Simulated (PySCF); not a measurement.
# C₄H₁₀O (SMILES CCCOC): what the fields show

```yaml
atoms:
  - { symbol: C, position_ang: [-2.2706, 0.0123, 0.4112] }
  - { symbol: C, position_ang: [-1.0750, -0.4824, -0.3917] }
  - { symbol: C, position_ang: [0.2264, 0.1285, 0.1135] }
  - { symbol: O, position_ang: [1.2957, -0.3587, -0.6653] }
  - { symbol: C, position_ang: [2.5382, 0.1527, -0.2665] }
  - { symbol: H, position_ang: [-3.1886, -0.4346, 0.0384] }
  - { symbol: H, position_ang: [-2.3593, 1.0941, 0.3372] }
  - { symbol: H, position_ang: [-2.1614, -0.2505, 1.4613] }
  - { symbol: H, position_ang: [-1.1940, -0.2225, -1.4444] }
  - { symbol: H, position_ang: [-0.9974, -1.5685, -0.3246] }
  - { symbol: H, position_ang: [0.3828, -0.1347, 1.1728] }
  - { symbol: H, position_ang: [0.1819, 1.2283, 0.0452] }
  - { symbol: H, position_ang: [3.2844, -0.2853, -0.9259] }
  - { symbol: H, position_ang: [2.7656, -0.1175, 0.7732] }
  - { symbol: H, position_ang: [2.5670, 1.2468, -0.3564] }
```

Geometry: GFN2-xTB.

Level of theory: PBE0/pcSseg-1, SCF density, gas phase, non-relativistic in PySCF 2.14.0.

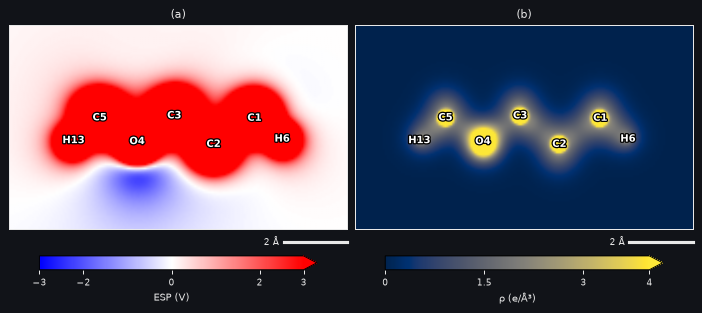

Figure 1. (a) electrostatic potential; (b) electron density on the plane of atoms C2, C1 and H6.

Interpret the plot.

- Atoms in the plane: C, O and H.
- C–O (1.40 Å): ρ is about 2.1 e/Å³ halfway, with its minimum of 1.8 e/Å³ about 0.5 Å from C.
- C–C (1.52 Å): ρ is about 1.6 e/Å³ halfway.
- C–H (1.09 Å): the density is about 2 e/Å³ at the midpoint.
- In this plane, outside the dense part of the molecule, the potential is most negative (−2.2 V) near O4.

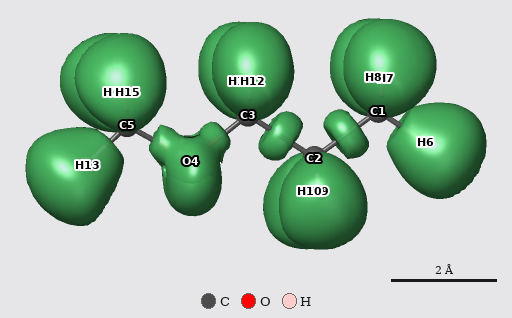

Figure 2. Isosurface of the electron localisation function at 0.75 (green), seen across its widest extent. Core shells and regions of very low density are left out.

What do the ELF domains correspond to?

The surface consists of two regions between bonded C–C atoms (shared pairs), ten regions around hydrogen nuclei and one region on O in which the atom's valence shell and bonds are merged. Profiles from the grid: C–O (1.40 Å): the ELF peaks at about 0.90 between the atoms; a shared but strongly polarised pair. C–C (1.52 Å): the ELF peaks at about 0.95 between the atoms; a shared electron pair.

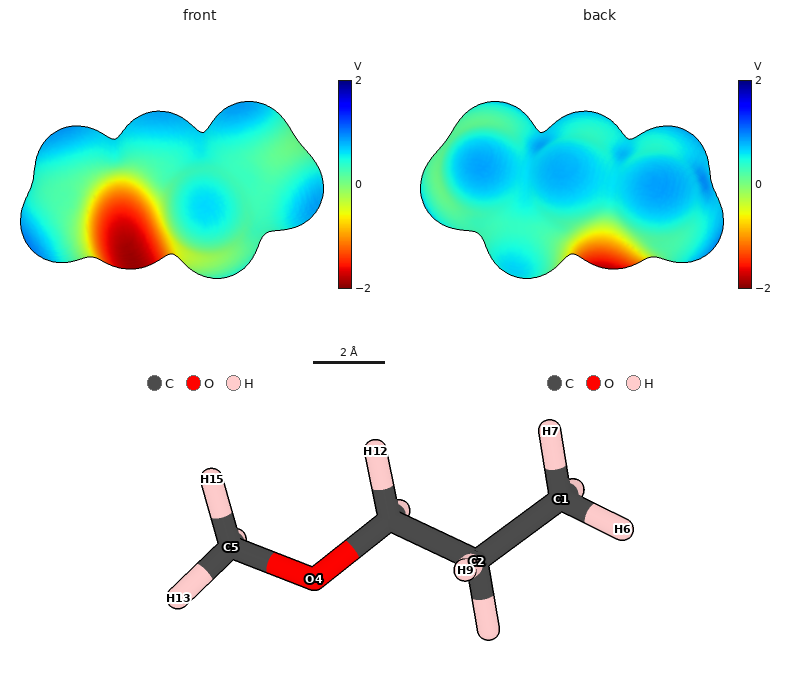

Figure 3. The electrostatic potential painted on the density surface at 0.004 e/bohr³, seen from the front and from behind; red is negative and blue positive. The bare structure is drawn below in the same view.

Describe the electrostatic potential map.

The most negative region (about −1.9 V, or −44 kcal/mol for a unit charge) lies over O4, the most positive (about +0.9 V, or +21 kcal/mol for a unit charge) over C5 and H13. O4 is a likely acceptor of a hydrogen bond.

How polar is the molecule by this calculation?

Its dipole moment is 1.19 D.

The PBE0/pcSseg-1 NMR shielding run behind this (15 atoms in its input) took 15 s of wall time on one thread of Arm Neoverse V1, with a peak memory of 0.69 GiB. The host was shared with other jobs.
